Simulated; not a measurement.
# Where in k electrons pass: Σ5(310) grain boundary in bcc Nb with Zr (substitutional)

Electrons pass Σ5(310) grain boundary in bcc Nb with Zr (substitutional) along the stacking direction (PBE). Each point is one wave vector in the plane, which is kept on the way through; one spin is counted, at the Fermi level. The mesh has 20 × 20 points. The cell repeats in the plane, so there is one such atom to every 17 Å².

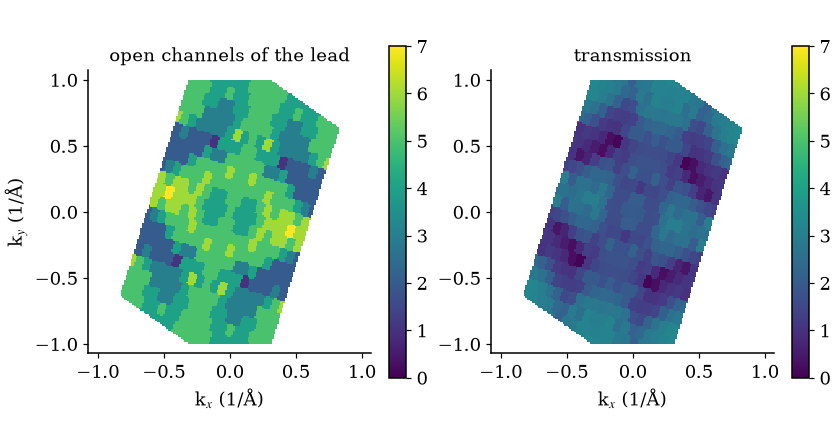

Averaged over the zone the lead offers 4.19 channels a cell and 1.9 pass, 46 %.

Values given without a source come from calculations.

Run time: 14 min on 4 threads of Arm Neoverse V2, shared host (SCF and transmission, PBE, ZrNb41, 42 atoms, k-mesh 8×8×1, cutoff 420 eV).
